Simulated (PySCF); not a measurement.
## Electronic structure of CH4ClFSi (Chloromethylfluorosilane) in real space

Input file:

```
{"job": {"kind": "nmr", "xc": "PBE0", "basis": "pcSseg-2"}, "charge": 0, "multiplicity": 1}
F      1.797411    -1.098304    -0.434877
Si     0.902243     0.096035     0.148937
C     -0.895960    -0.243017    -0.243165
Cl    -1.780033     1.153297     0.442862
H      1.090311     0.145427     1.615404
H      1.324328     1.356219    -0.500647
H     -1.108058    -0.282760    -1.311104
H     -1.279245    -1.146810     0.229540
```

Command:

```sh
OMP_NUM_THREADS=1 python probes_run.py task.json out
```

Geometry: PBE0-D3(BJ)/def2-TZVP.

These are results of PBE0/pcSseg-2, SCF density, gas phase, non-relativistic (PySCF), not measurements.

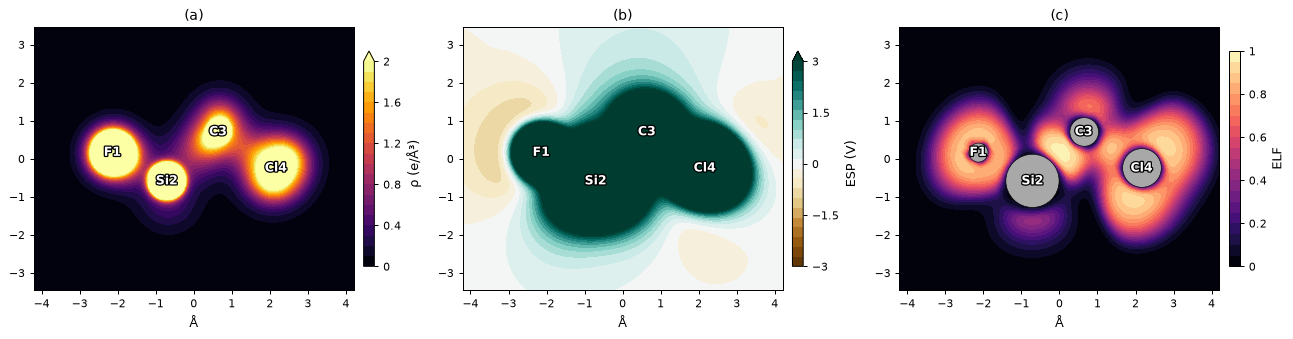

Figure 1. (a) electron density; (b) molecular electrostatic potential; (c) electron localisation function on the plane of atoms Si2, C3 and Cl4. Grey discs cover the atomic cores in the ELF map.

### What do the fields say about this system?

- The plane passes through F, Si, C and Cl nuclei.
- Si–F (1.60 Å): the density is about 1.2 e/Å³ at the midpoint; the ELF peaks at about 0.85 in the valence shell of F, 0.6 Å from its nucleus, and is about 0.55 at the midpoint.
- C–Cl (1.79 Å): ρ at the midpoint is about 1.3 e/Å³; the ELF peaks at about 0.85 between the atoms: localised, covalent bonding.
- C–Si (1.87 Å): the density is about 1 e/Å³ at the midpoint; the ELF peaks at about 0.95 between the atoms; a covalent bond.
- The ELF also peaks beside Cl4 and F1, away from the bonds: lone-pair regions.
- In this plane, outside the dense part of the molecule, the potential is most negative (−0.9 V) near F1.

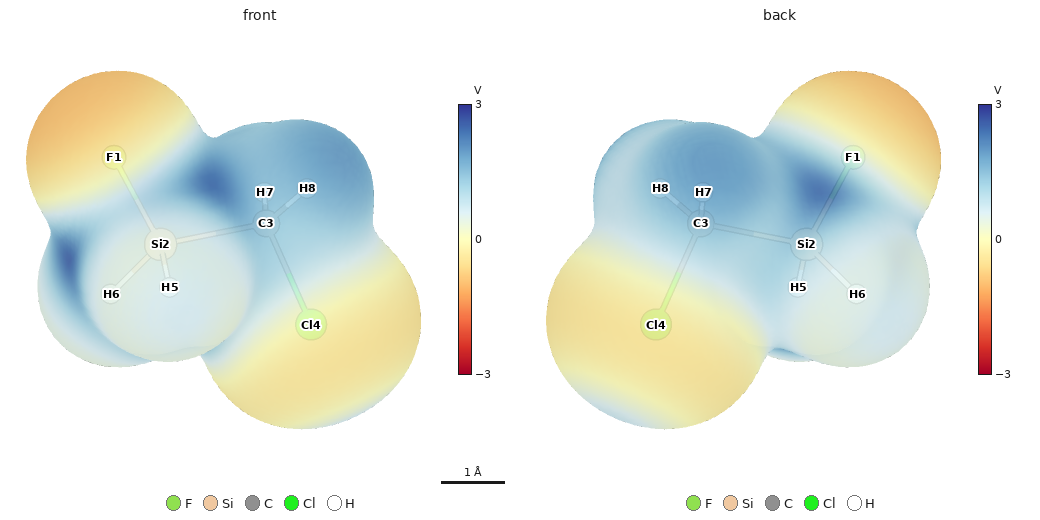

Figure 2. The molecular electrostatic potential painted on the density surface at 0.004 e/bohr³, seen from the front and from behind; red is negative and blue positive.

### Which sites attract a positive test charge, and which a negative one?

A positive charge is drawn to the negative regions and a negative charge to the positive ones. The most negative region (about −0.9 V) lies over F1, the most positive (about +2.4 V) over Si2. Cl4 shows a σ-hole: about +0.7 V at the tip opposite its bond, against about −0.2 V on its flanks.

### What dipole moment does the calculation give?

Its dipole moment is 0.64 D.

The PBE0/pcSseg-2 NMR shielding run behind this (8 atoms in its input) needed 20 s of wall time on one thread of Intel Xeon Platinum 8488C, with a peak memory of 0.81 GiB. The host was shared, so the time is rough.
